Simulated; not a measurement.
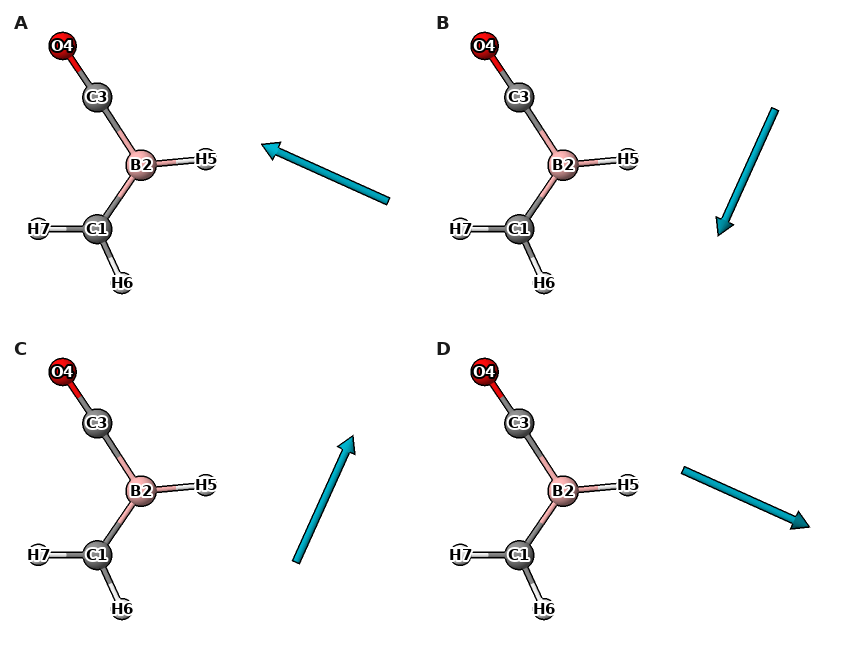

The same molecule four times, each with an arrow. The geometry was computed by an optimisation with PBE-D4/def2-SVP. No frequency run is at hand to confirm it as a minimum. Method: RKS PBE-D4/def2-SVP.

**Which arrow points along the dipole moment, from the negative to the positive end?**

A. The dipole moment is 0.75 D; it points from the side of H5 to the side of O4 (the outermost atoms at the two ends).

Time and hardware: the run behind this (7 atoms in its input) took 12 s on 2 threads of Arm Neoverse V1. The host was shared with other jobs. The program was a development build.
